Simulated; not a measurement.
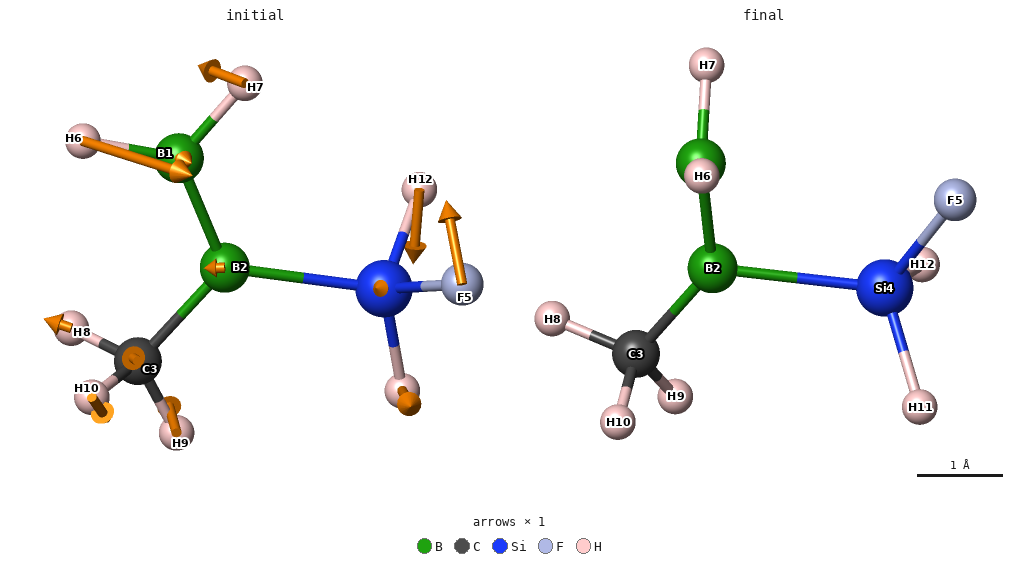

The structure of CH$_{7}$B$_{2}$FSi (coarse preliminary run) before (left) and after (right) a relaxation, at one scale. The orange arrows give the displacements, at their true length.

The picture is a ball-and-stick view, seen at a tilt.

The start comes from a force field.

The calculation used RKS PBE-D4/def2-SVP. Settings: force threshold 0.03 eV/Å; at most 200 steps.

Question: Describe what moved and what it gained.

Answer: Over 17 geometry steps the energy falls by 129.3 kJ/mol. The largest force component goes from 2.5 to 0.027 eV/Å. The atom that moves furthest after the best rigid fit is H6 (1.77 Å). By element the largest moves are H 1.77 Å, F 1.03 Å, C 0.41 Å, B 0.27 Å, Si 0.20 Å. Near-neighbour distances that change, for instance: B2–Si4 1.926 → 2.047 Å, Si4–H11 1.446 → 1.508 Å, B1–H6 1.181 → 1.222 Å, C3–H8 1.076 → 1.108 Å. Among the angles between lasting bonds that change: B1–B2–C3 118.8° → 139.9°, B1–B2–Si4 121.5° → 102.8°, B2–C3–H10 110.4° → 103.6°. Among other motions, groups turn about B1–B2 by about 85°, B2–Si4 by about 55°, B2–C3 by about 25°.

Run time: the run behind this (12 atoms in its input) took 22 s of wall time on 4 threads of Arm Neoverse V1. Launch command: `dft run in.yaml --threads 4 --pin off --events-out ev --progress --plain --max-ram 10444MiB`. The host was shared with other jobs. The program was a development build.
